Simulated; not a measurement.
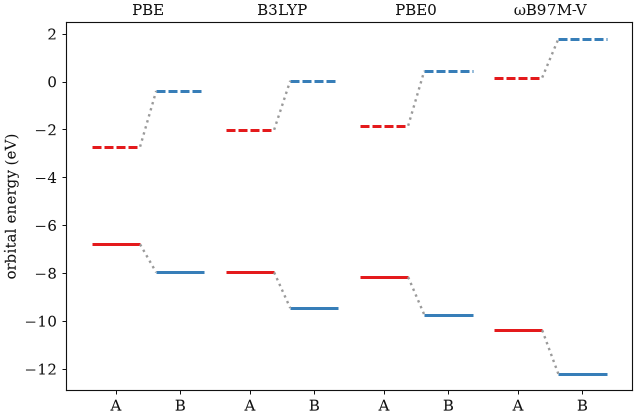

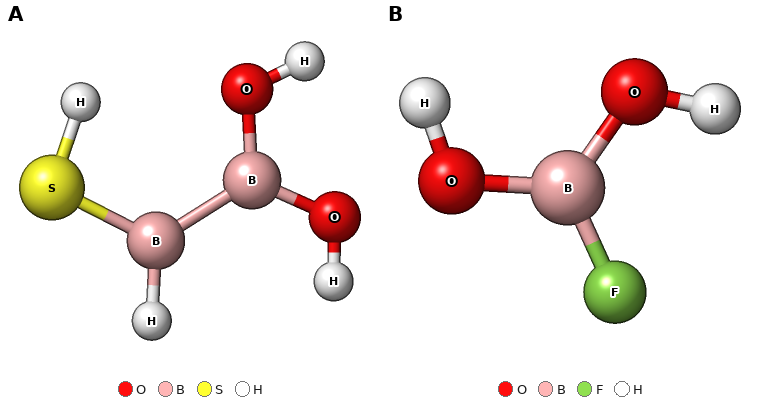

One change: A, B₂H₄SO₂ (SMILES OB(O)BS), becomes B, BH₂O₂F (SMILES OB(O)F). BH₂S (bound through B) on B is replaced by F. HOMO (solid) and LUMO (dashed) computed in def2-TZVPP at PBE0-D4/def2-TZVP geometries, both minima by their frequencies, gas phase. Empty levels above zero depend strongly on the basis.

Q: What does the change do to HOMO and LUMO?

A: PBE: the HOMO falls by 1.17 eV, the LUMO rises by 2.32 eV, and the separation goes from 4.08 to 7.57 eV. B3LYP: the HOMO falls by 1.49 eV, the LUMO rises by 2.05 eV, and the separation goes from 5.96 to 9.49 eV. PBE0: the HOMO falls by 1.57 eV, the LUMO rises by 2.29 eV, and the separation goes from 6.32 to 10.18 eV. ωB97M-V: the HOMO falls by 1.82 eV, the LUMO rises by 1.61 eV, and the separation goes from 10.56 to 13.98 eV.

Q: Do the functionals agree on the effect?

A: They agree on the direction for both levels; the HOMO shift lies between −1.82 and −1.17 eV and the LUMO shift between 1.61 and 2.32 eV, while the separations themselves differ by up to 6.5 eV between functionals.

Caveats: one conformer of each flexible molecule.
